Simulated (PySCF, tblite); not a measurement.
**C6H9GeNSi: geometry, infrared bands and NMR shifts**

What infrared bands and NMR shifts should C6H9GeNSi (`C=[CH][Ge@H]([C]#CC)[SiH2]C#N`) show?

Computed with tblite 0.8.0 and PySCF 2.14.0, with density-fitted response routines of our own, on a single molecule in the gas phase. Atoms are numbered from 0 throughout.

## Step 1: The starting structure

18 atoms, charge 0, multiplicity 1; geometry from: force field or distance geometry start.

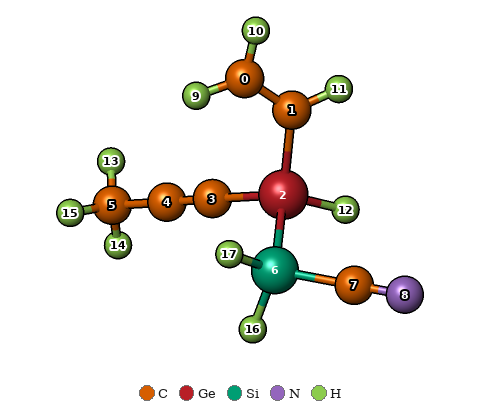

As it starts; carbon orange, germanium red, silicon teal, nitrogen purple, hydrogen green, atoms numbered.

## Step 2: Optimising the geometry with GFN2-xTB

The job: settings as JSON, then the geometry in Å.

```
{"job": {"kind": "relax", "xc": "GFN2-xTB", "basis": "xTB"}, "charge": 0, "multiplicity": 1}
C     -0.281200     2.695100    -0.248000
C      0.312000     1.882000    -1.105800
Ge     0.625200     0.015800    -0.754700
C     -0.983600    -0.810500    -0.178900
C     -2.005700    -1.360000     0.197000
C     -3.265500    -2.018900     0.622500
Si     2.304900    -0.324100     0.784400
C      3.914000    -0.098300    -0.061000
N      4.923700     0.036500    -0.610100
H     -0.678700     2.403500     0.718900
H     -0.397100     3.739100    -0.572200
H      0.675700     2.260800    -2.057800
H      1.109900    -0.626000    -2.089800
H     -4.104600    -1.628700     0.015400
H     -3.226800    -3.113500     0.424500
H     -3.343600    -1.825300     1.707100
H      2.228000    -1.725700     1.224000
H      2.184700     0.504400     1.972800
```

Started as:

```bash
> OMP_NUM_THREADS=1 python probes_run.py task.json out
```

One launch serves the whole session: the jobs run in the order shown.

The log of the run:

```text
step      E/eV     max force
  0    -648.71151    2.002
  1    -648.70716    5.266
  2    -648.84082    0.829
  3    -648.85731    1.944
  4    -648.88823    0.674
  5    -648.90670    0.395
  6    -648.92335    0.413
  7    -648.93430    0.361
  8    -648.94388    0.188
  9    -648.95150    0.180
 10    -648.95557    0.149
 11    -648.95905    0.163
 12    -648.96183    0.139
 13    -648.96375    0.125
 14    -648.96483    0.081
 15    -648.96568    0.080
 16    -648.96658    0.096
 17    -648.96744    0.087
 18    -648.96817    0.079
 19    -648.96872    0.059
 20    -648.96914    0.047
 21    -648.96941    0.036
 22    -648.96960    0.030
 23    -648.96975    0.033
 24    -648.96992    0.041
 25    -648.97015    0.044
 26    -648.97040    0.049
 27    -648.97066    0.055
 28    -648.97086    0.048
 29    -648.97099    0.029
 30    -648.97107    0.021
 31    -648.97117    0.036
 32    -648.97130    0.055
 33    -648.97145    0.059
 34    -648.97158    0.042
 35    -648.97169    0.022
 36    -648.97178    0.028
 37    -648.97192    0.049
 38    -648.97211    0.060
 39    -648.97231    0.046
 40    -648.97246    0.025
 41    -648.97259    0.029
 42    -648.97274    0.048
 43    -648.97293    0.057
 44    -648.97313    0.041
 45    -648.97327    0.030
 46    -648.97338    0.030
 47    -648.97351    0.047
 48    -648.97368    0.057
 49    -648.97385    0.044
 50    -648.97398    0.023
 51    -648.97408    0.023
 52    -648.97419    0.040
 53    -648.97435    0.054
 54    -648.97455    0.052
 55    -648.97473    0.032
 56    -648.97491    0.033
 57    -648.97514    0.047
 58    -648.97550    0.076
 59    -648.97606    0.095
 60    -648.97670    0.085
 61    -648.97728    0.057
 62    -648.97774    0.047
 63    -648.97815    0.085
 64    -648.97853    0.101
 65    -648.97916    0.074
 66    -648.97988    0.085
 67    -648.98027    0.048
 68    -648.98086    0.070
 69    -648.98171    0.077
 70    -648.98236    0.103
 71    -648.98315    0.100
 72    -648.98356    0.049
 73    -648.98402    0.060
 74    -648.98434    0.093
 75    -648.98510    0.088
 76    -648.98593    0.079
 77    -648.98667    0.061
 78    -648.98708    0.105
 79    -648.98760    0.075
 80    -648.98809    0.070
 81    -648.98888    0.066
 82    -648.98965    0.072
 83    -648.99039    0.080
 84    -648.99086    0.055
 85    -648.99122    0.057
 86    -648.99164    0.074
 87    -648.99247    0.089
 88    -648.99299    0.070
 89    -648.99335    0.046
 90    -648.99362    0.042
 91    -648.99381    0.041
 92    -648.99394    0.026
 93    -648.99404    0.023
 94    -648.99416    0.030
 95    -648.99428    0.041
 96    -648.99439    0.040
 97    -648.99455    0.046
 98    -648.99479    0.040
 99    -648.99509    0.061
100    -648.99538    0.067
101    -648.99563    0.050
102    -648.99586    0.034
103    -648.99626    0.088
104    -648.99680    0.096
105    -648.99784    0.143
106    -648.99894    0.181
107    -648.99951    0.098
108    -648.99964    0.160
109    -648.99985    0.033
110    -649.00000    0.037
111    -649.00016    0.060
112    -649.00031    0.037
113    -649.00044    0.059
114    -649.00062    0.049
115    -649.00078    0.035
116    -649.00087    0.021
117    -649.00092    0.019
118    -649.00097    0.020
119    -649.00102    0.019
120    -649.00108    0.020
121    -649.00112    0.021
122    -649.00116    0.020
123    -649.00120    0.014
124    -649.00124    0.013
125    -649.00127    0.012
126    -649.00128    0.007
```

The steps of the relaxation: (not every step is listed) (the energy doesn't fall at every step)

| step | energy from step 0 (eV) | largest force (eV/Å) |
| --- | --- | --- |
| 0 | 0.0000 | 2.0021 |
| 1 | 0.0043 | 5.2655 |
| 2 | -0.1293 | 0.8293 |
| 3 | -0.1458 | 1.9442 |
| 4 | -0.1767 | 0.6737 |
| 5 | -0.1952 | 0.3948 |
| 6 | -0.2118 | 0.4127 |
| 7 | -0.2228 | 0.3613 |
| 8 | -0.2324 | 0.1885 |
| 19 | -0.2572 | 0.0591 |
| 30 | -0.2596 | 0.0210 |
| 41 | -0.2611 | 0.0288 |
| 52 | -0.2627 | 0.0403 |
| 63 | -0.2666 | 0.0846 |
| 74 | -0.2728 | 0.0935 |
| 85 | -0.2797 | 0.0574 |
| 96 | -0.2829 | 0.0403 |
| 107 | -0.2880 | 0.0978 |
| 118 | -0.2895 | 0.0198 |
| 121 | -0.2896 | 0.0209 |
| 122 | -0.2897 | 0.0199 |
| 123 | -0.2897 | 0.0139 |
| 124 | -0.2897 | 0.0128 |
| 125 | -0.2898 | 0.0117 |
| 126 | -0.2898 | 0.0075 |

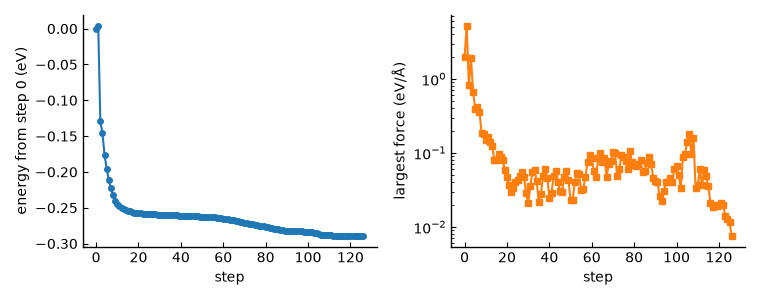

Energy and largest force along the relaxation.

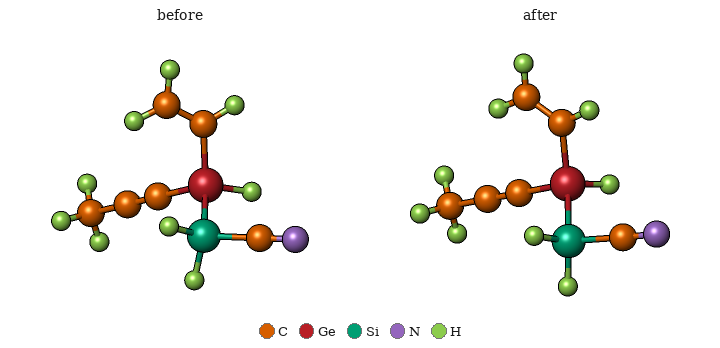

Before and after, at one scale.

Close pairs (by a distance rule), those that changed most:

| bond | before (Å) | after (Å) | change (Å) |
| --- | --- | --- | --- |
| Ge2–Si6 | 2.303 | 2.356 | +0.053 |
| Ge2–H12 | 1.559 | 1.519 | -0.039 |
| C4–C5 | 1.484 | 1.447 | -0.037 |
| Si6–C7 | 1.832 | 1.867 | +0.035 |
| C1–Ge2 | 1.925 | 1.958 | +0.034 |
| C5–H14 | 1.113 | 1.090 | -0.023 |
| C0–H10 | 1.099 | 1.080 | -0.019 |
| C5–H13 | 1.107 | 1.090 | -0.017 |

The final coordinates are the input of the step that follows.

## Step 3: Vibrational analysis with GFN2-xTB

The job: settings as JSON, then the geometry in Å.

```
{"job": {"kind": "ir", "xc": "GFN2-xTB", "basis": "xTB"}, "charge": 0, "multiplicity": 1}
C     -0.696356     2.544135    -0.547746
C      0.404768     1.927128    -0.941976
Ge     0.708300     0.003511    -0.734951
C     -0.928577    -0.768577    -0.154234
C     -1.965021    -1.240361     0.243829
C     -3.211662    -1.809780     0.708125
Si     2.437127    -0.575471     0.757825
C      4.061474    -0.104717    -0.032818
N      5.041475     0.196570    -0.544780
H     -1.506296     1.996816    -0.089136
H     -0.845397     3.607446    -0.666701
H      1.201928     2.502395    -1.397625
H      0.945359    -0.565656    -2.123575
H     -4.048755    -1.350878     0.182238
H     -3.223548    -2.883148     0.520180
H     -3.327462    -1.636531     1.778097
H      2.543947    -2.013701     1.016543
H      2.399938     0.177136     2.015049
```

The log of the run:

```text
mode    cm-1     km/mol
  1      -2.9      0.51
  2       5.0      2.60
  3      38.2      1.48
  4      54.4      0.17
  5      56.7      1.07
  6      84.3      4.27
  7     107.1      2.18
  8     174.7     10.61
  9     197.1     14.82
 10     249.0      6.38
 11     286.2      6.98
 12     304.8      3.48
 13     316.0      1.71
 14     334.7     28.23
 15     367.4      3.07
 16     392.1     19.47
 17     416.8     39.51
 18     467.2      5.88
 19     551.0      5.39
 20     571.3     37.13
 21     607.8    336.20
 22     627.6    273.21
 23     667.6    138.95
 24     700.8     62.73
 25     761.0    205.30
 26     912.4     17.02
 27     991.8      5.72
 28    1016.3      5.13
 29    1017.1      3.53
 30    1026.4     15.20
 31    1061.5      0.74
 32    1249.4     10.49
 33    1384.2      1.69
 34    1403.7      0.20
 35    1451.2      5.83
 36    1452.3      7.19
 37    1654.3      1.16
 38    1858.7    464.93
 39    2236.6    240.57
 40    2240.1    316.10
 41    2301.4    150.76
 42    2342.7     59.55
 43    3001.1     19.38
 44    3003.3     17.52
 45    3010.0     26.93
 46    3016.6     40.03
 47    3059.2     39.16
 48    3083.1     45.77
```

Which atoms move in the most intense modes:

| cm⁻¹ | km/mol | atoms |
| --- | --- | --- |
| 608 | 336.2 | H16 27 %, H12 21 %, H17 18 %, N8 12 % |
| 628 | 273.2 | H12 38 %, Si6 26 %, N8 17 %, C7 11 % |
| 668 | 138.9 | H12 82 % |
| 761 | 205.3 | H17 48 %, H16 45 % |
| 1859 | 464.9 | H12 99 % |
| 2237 | 240.6 | H17 93 % |
| 2240 | 316.1 | H16 93 % |
| 2301 | 150.8 | C4 54 %, C3 44 % |

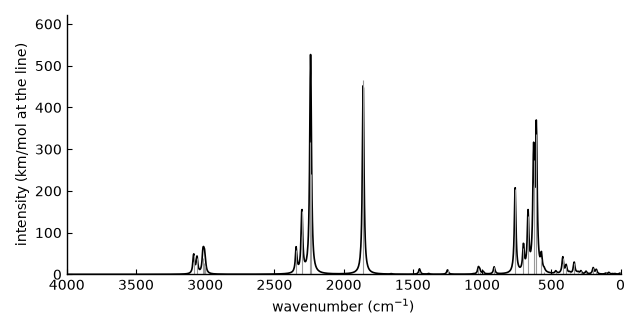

The infrared spectrum from these modes, unscaled. Lines are broadened to a width of 14 cm⁻¹ (Lorentzian).

## Step 4: Nuclear shieldings: PBE0/pcSseg-1

Settings changed since step 3:

```diff
@@ -1,2 +1,2 @@
-{"job": {"kind": "ir", "xc": "GFN2-xTB", "basis": "xTB"}, "charge": 0, "multiplicity": 1}
+{"job": {"kind": "nmr", "xc": "PBE0", "basis": "pcSseg-1"}, "charge": 0, "multiplicity": 1}
 C     -0.696356     2.544135    -0.547746
```

Level: GIAO PBE0/pcSseg-1 NMR shielding, non-relativistic, gas phase.

The log of the run:

```text
coarse grid: 72280 points
cycle   1  E = -2654.0905249134  dE =  2.434e-01  |g| = 1.019e+00  |ddm| = 4.485e+00
cycle   2  E = -2653.9353000137  dE =  1.552e-01  |g| = 1.283e+00  |ddm| = 1.693e+00
cycle   3  E = -2654.1795608699  dE = -2.443e-01  |g| = 4.133e-01  |ddm| = 1.118e+00
cycle   4  E = -2654.2150640305  dE = -3.550e-02  |g| = 9.279e-02  |ddm| = 2.531e-01
cycle   5  E = -2654.2165667505  dE = -1.503e-03  |g| = 1.637e-02  |ddm| = 7.874e-02
cycle   6  E = -2654.2166129812  dE = -4.623e-05  |g| = 9.672e-03  |ddm| = 1.944e-02
cycle   7  E = -2654.2166340844  dE = -2.110e-05  |g| = 3.020e-03  |ddm| = 8.534e-03
cycle   8  E = -2654.2166363165  dE = -2.232e-06  |g| = 6.922e-04  |ddm| = 2.790e-03
final grid: 151552 points
cycle   9  E = -2654.2166730772  dE =  2.266e-07  |g| = 1.200e-03  |ddm| = 2.364e-03
cycle  10  E = -2654.2166720712  dE =  1.006e-06  |g| = 2.315e-03  |ddm| = 2.442e-03
cycle  11  E = -2654.2166734289  dE = -1.358e-06  |g| = 2.439e-04  |ddm| = 1.704e-03
cycle  12  E = -2654.2166734430  dE = -1.412e-08  |g| = 3.721e-05  |ddm| = 1.751e-04
cycle  13  E = -2654.2166734434  dE = -3.597e-10  |g| = 7.182e-06  |ddm| = 4.062e-05
converged SCF energy = -2654.2166734434

GIAO shielding tensors (ppm)
atom      isotropic    diamagn.    paramagn.     s11        s22        s33       span
  0 C       43.128     256.729    -213.601    -82.379     44.795    166.967    249.347
  1 C       49.052     262.034    -212.981    -64.673     42.376    169.454    234.128
  2 Ge    1529.344    2758.259   -1228.914   1439.009   1543.450   1605.574    166.565
  3 C      109.331     272.985    -163.655     26.783     27.496    273.712    246.929
  4 C       68.736     273.745    -205.009    -31.773    -26.417    264.399    296.171
  5 C      180.800     252.625     -71.825    172.070    172.247    198.082     26.012
  6 Si     446.784     879.145    -432.360    436.309    439.331    464.713     28.403
  7 C       64.964     261.663    -196.700    -48.981    -45.579    289.450    338.431
  8 N     -102.692     336.164    -438.856   -303.819   -301.017    296.760    600.579
  9 H       25.226      34.836      -9.610     22.176     23.327     30.175      7.998
 10 H       25.025      28.935      -3.910     22.095     24.234     28.745      6.650
 11 H       25.212      31.932      -6.720     23.305     24.074     28.258      4.952
 12 H       26.670      30.209      -3.538     20.167     21.860     37.985     17.818
 13 H       29.573      28.238       1.335     24.331     27.918     36.471     12.140
 14 H       29.608      27.455       2.154     24.360     27.887     36.578     12.218
 15 H       29.630      29.814      -0.185     24.516     28.033     36.340     11.824
 16 H       27.402      27.185       0.217     23.192     26.221     32.793      9.601
 17 H       27.458      27.789      -0.332     23.729     26.032     32.612      8.883
```

Wall time 98 s (1 thread of Arm Neoverse V1, shared host); peak memory 1.1 GiB.

Shifts follow as δ = σ(reference) − σ, with reference shieldings (ppm) from runs at the same level and on the same kind of geometry: 1H TMS 31.72, 13C TMS 186.9, 29Si TMS 349.2, 15N NH3 267.7, 73Ge GeMe4 1331. The references are single molecules in the gas phase, so shifts against H2O, NH3, PH3, H3PO4 or CFCl3 are not on the usual liquid scales and can be off by tens of ppm. Atoms listed in one row are averaged.

| atoms | environment | σ (ppm) | δ (ppm) |
| --- | --- | --- | --- |
| C0 | terminal =CH2 carbon | 43.1 | 143.8 |
| C1 | alkene CH | 49.1 | 137.9 |
| C7 | nitrile carbon | 65.0 | 122.0 |
| C4 | alkyne carbon | 68.7 | 118.2 |
| C3 | alkyne carbon | 109.3 | 77.6 |
| C5 | propargylic methyl carbon | 180.8 | 6.1 |
| H10 | hydrogen on a terminal =CH2 carbon | 25.02 | 6.69 |
| H11 | hydrogen on an alkene CH | 25.21 | 6.50 |
| H9 | hydrogen on a terminal =CH2 carbon | 25.23 | 6.49 |
| H12 | hydrogen on a germanium bonded to 2 C, Si | 26.67 | 5.05 |
| H16 | hydrogen on a silicon bonded to C, Ge | 27.40 | 4.31 |
| H17 | hydrogen on a silicon bonded to C, Ge | 27.46 | 4.26 |
| H13, H14, H15 | hydrogen on a propargylic methyl carbon | 29.60 | 2.11 |
| Ge2 | germanium bonded to 2 C, Si, H | 1529 | -198 |
| Si6 | silicon bonded to C, Ge, 2 H | 446.8 | -97.6 |
| N8 | nitrile nitrogen | -102.7 | 370.4 |

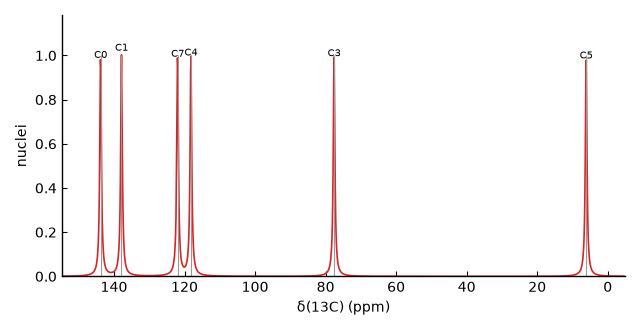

13C lines at the computed shifts, without couplings. Lines are broadened to a width of 0.55 ppm (Lorentzian).

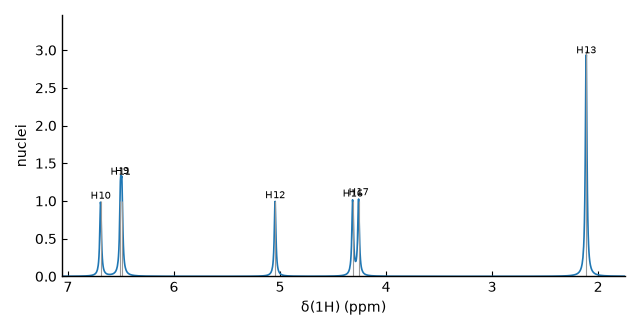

1H lines at the computed shifts, without couplings. Lines are broadened to a width of 0.02 ppm (Lorentzian).

Charges from the same density, by scheme (e):

| atoms | Mulliken | IAO | Hirshfeld | ESP fit |
| --- | --- | --- | --- | --- |
| C0 | -0.12 | -0.27 | -0.08 | -0.32 |
| C1 | -0.50 | -0.38 | -0.13 | -0.24 |
| Ge2 | 0.40 | 0.55 | 0.30 | 0.37 |
| C3 | -0.37 | -0.35 | -0.18 | -0.44 |
| C4 | -0.28 | 0.00 | -0.03 | 0.25 |
| C5 | -0.16 | -0.44 | -0.09 | -0.57 |
| Si6 | 0.63 | 0.47 | 0.30 | 0.16 |
| C7 | -0.21 | -0.15 | -0.04 | 0.21 |
| N8 | -0.20 | -0.20 | -0.20 | -0.40 |

ESP fit charges:

C0 -0.32; C1 -0.24; Ge2 0.37; C3 -0.44; C4 0.25; C5 -0.57; Si6 0.16; C7 0.21; N8 -0.40; H9 0.17; H10 0.16; H11 0.16; H12 -0.05; H13 0.19; H14 0.19; H15 0.19; H16 -0.02; H17 -0.02

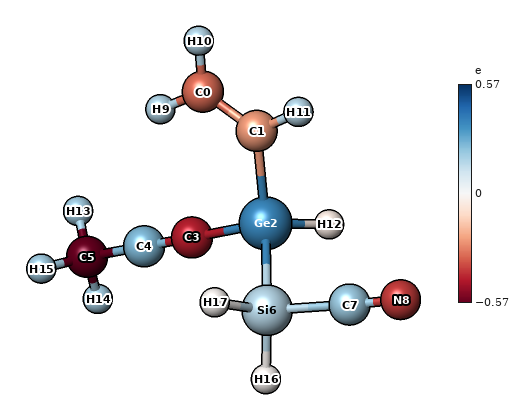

ESP fit charges, as colours on the atoms.

Mayer bond orders: C0–C1 1.96, C1–Ge2 0.88, Ge2–C3 0.81, C3–C4 2.79, C4–C5 1.17, Ge2–Si6 0.90, Si6–C7 0.83, C7–N8 2.93.

Orbitals, density, ELF and potential are computed afterwards from the orbital file.

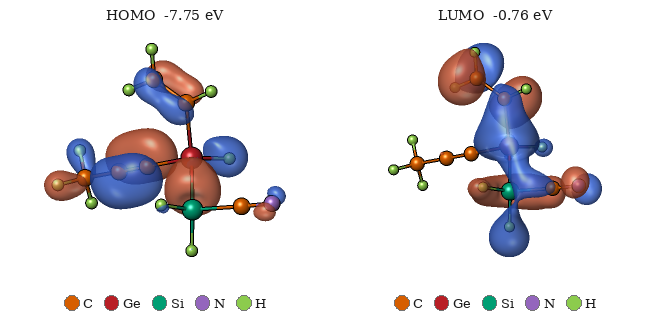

PBE0/pcSseg-1 orbitals near the gap, drawn at the value that encloses 70 % of each; the two colours are the two signs.

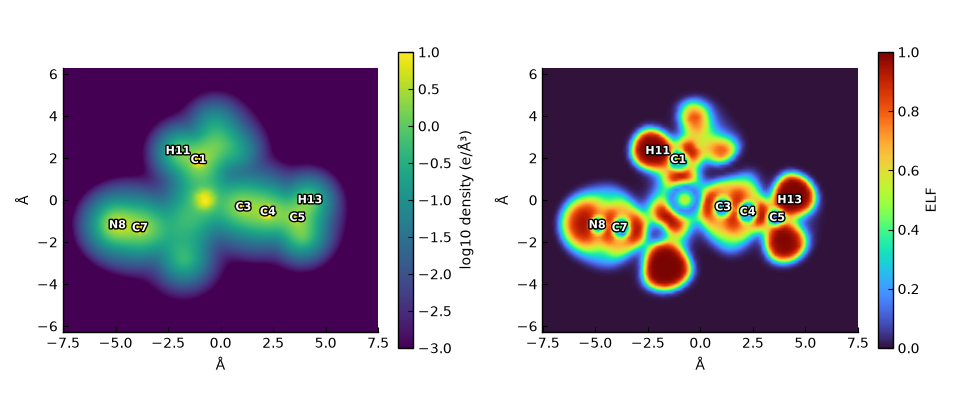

Density (left) and ELF (right) in a plane through or near 8 of the atoms.

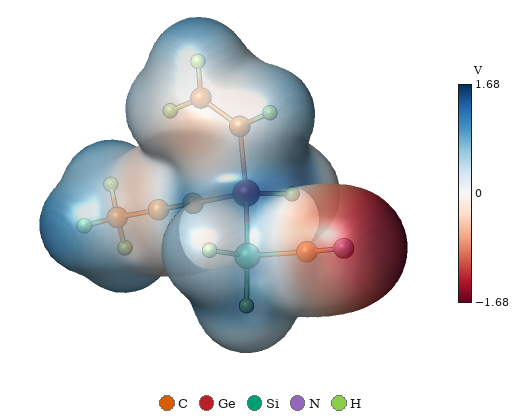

Electrostatic potential on the surface of density 0.002 e/bohr³; red is low, blue high. It runs from -1.68 V near N8 to 1.30 V near H17.

## Step 5: What came out

| quantity | value |
| --- | --- |
| strongest single infrared mode (GFN2-xTB) | 1859 cm⁻¹, 465 km/mol |
| zero-point energy (GFN2-xTB) | 74.5 kcal/mol |
| 13C shifts against TMS (PBE0/pcSseg-1) | 143.8, 137.9, 122.0, 118.2, 77.6, 6.1 ppm |
| 1H shifts against TMS (PBE0/pcSseg-1, means over atoms taken as alike) | 6.69, 6.50, 6.49, 5.05, 4.31, 4.26, 2.11 ppm |
| 73Ge shifts against GeMe4 (PBE0/pcSseg-1) | -198 ppm |
| 29Si shifts against TMS (PBE0/pcSseg-1) | -97.6 ppm |
| 15N shifts against NH3 (PBE0/pcSseg-1) | 370.4 ppm |
| surface potential, least and greatest | -1.68 V and 1.30 V |

**Reading.** Over 126 steps the energy fell by 0.290 eV; of the close pairs, Ge2–Si6 changed most, 2.303 to 2.356 Å. The lowest mode is slightly imaginary (3i cm⁻¹), a soft motion within the noise of the Hessian, so the minimum is not strictly shown. The strongest single mode, at 1859 cm⁻¹, moves mainly H12. GFN2-xTB is a fitted tight-binding method: band positions and strengths are rough. Its intensities can rank the bands wrongly. The most deshielded carbon is C0 (terminal =CH2 carbon), at 143.8 ppm: an sp2 carbon of a C=C bond. At PBE0/pcSseg-1: Shielding is most anisotropic at N8 (span 601 ppm, paramagnetic term -439 ppm). By nearest atom (PBE0/pcSseg-1), the HOMO sits on C3, C4 about 27 % each; Si6 9 % and the LUMO on C0, C1 about 17 % each; Si6 12 %. Spin-orbit coupling is left out, which matters for shieldings and couplings at and beside the heavy atoms.
